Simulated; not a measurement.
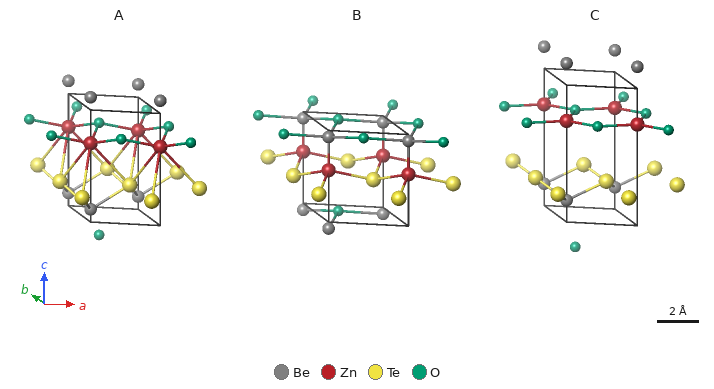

3 geometries from one relaxation of solid BeZnTeO (a generated structure, set up in P3m1) (coarse preliminary run), in shuffled order. The picture is a ball-and-stick view of the cell of the calculation, seen slightly off an axis.

Theory: DFT PBE, scalar-relativistic, plane waves, PAW. Set-up: plane-wave cutoff 420 eV; k-point mesh 6 × 6 × 4; occupations gaussian; smearing width 0.1 eV; no spin polarisation; cell and atoms relaxed; force threshold 0.04 eV/Å; at most 70 steps.

**Order the frames from highest to lowest energy.**

B, A, C. They are steps 0, 6, 26, at +1120 meV per atom, +119 meV per atom relative to the last. After 19 accepted moves (26 points after the start) the energy has fallen by 1120 meV per atom. Largest force component: 7.9 eV/Å at the start, 0.0062 eV/Å at the end. The pressure goes from 9.27 to 0.00 GPa. The line search rejected the trial steps at points 8, 10, 18, 24 of the run. The SCF was repeated 3 times at an unchanged geometry on a basis and grid sized afresh for the cell, which shifted the energy by 34.0 meV per atom at most. The O atom moves most relative to the cell: 1.78 Å along −c. By element the largest moves are O 1.78 Å, Be 1.62 Å, Zn 1.22 Å, Te 1.05 Å. The drawn cell changes as follows: a = b 4.067 → 3.608 Å (−11.3 %), c 4.703 → 7.037 Å (+49.6 %); the volume changes by +17.7 %. Among the contacts that change: Te–Zn 2.440 → 3.868 Å, Be–Zn 1.712 → 2.962 Å, Be–O 2.372 → 3.571 Å, Be–Te 3.306 → 2.237 Å. New bonds form: Be–Te (3.31 → 2.24 Å), O–Zn (3.11 → 2.08 Å). Bonds break: Be–Zn (1.71 → 2.96 Å), Te–Zn (2.44 → 3.87 Å). The space group stays P3m1 (No. 156).

Cost: the PBE cell relaxation behind this (4 atoms in its input) took 3.1 min of wall time on one thread of Intel Xeon at 2.7 GHz, with a peak memory of 0.43 GiB. Launch command: `dft run input.yaml --threads 1 --pin off --max-ram 2560MiB --backend cpu --events-out ev --progress --plain --runs-dir out`. The host was shared, so the time is rough. The program was a development build.
